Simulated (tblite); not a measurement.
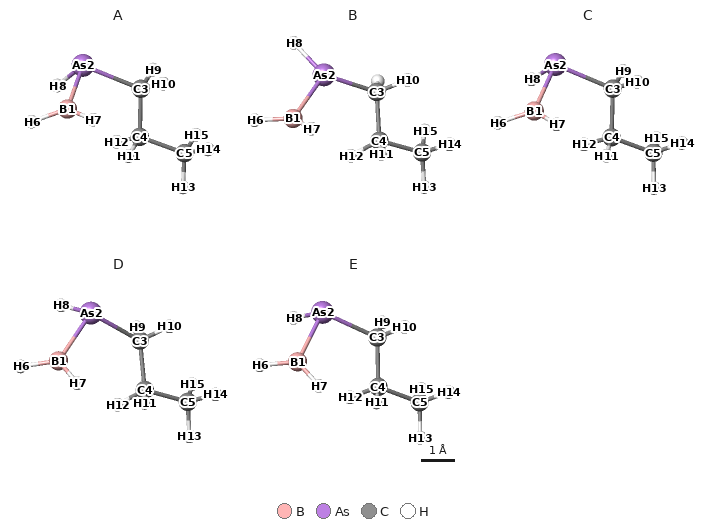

5 geometries from one relaxation of C3H10AsB, in shuffled order. A ball-and-stick model, seen at a tilt.

All numbers below come from GFN2-xTB geometry optimisation, gas phase (tblite 0.8.0). 

Order the frames from highest to lowest energy.

Answer. B, D, E, C, A. They are steps 0, 11, 49, 75, 125, at +1.453 eV, +0.184 eV, +0.059 eV, +0.022 eV relative to the last. H8 moves most after the best rigid fit: 1.39 Å. By element the largest moves are H 1.39 Å, B 0.42 Å, As 0.36 Å, C 0.26 Å. Among the contacts that change: As2–C3 1.887 → 1.996 Å, C5–H15 1.135 → 1.088 Å, As2–H8 1.549 → 1.507 Å, B1–As2 2.016 → 1.974 Å. Bond angles that change, for instance: C3–As2–H8 118.4° → 95.9°, B1–As2–H8 115.3° → 96.8°, B1–As2–C3 118.0° → 99.6°. The energy falls by 1.453 eV in 125 geometry steps.

The GFN2-xTB geometry optimisation behind this (15 atoms in its input) took 1.1 s on one thread of Arm Neoverse N1, with a peak memory of 0.18 GiB. The host was shared with other jobs, which can slow a run.
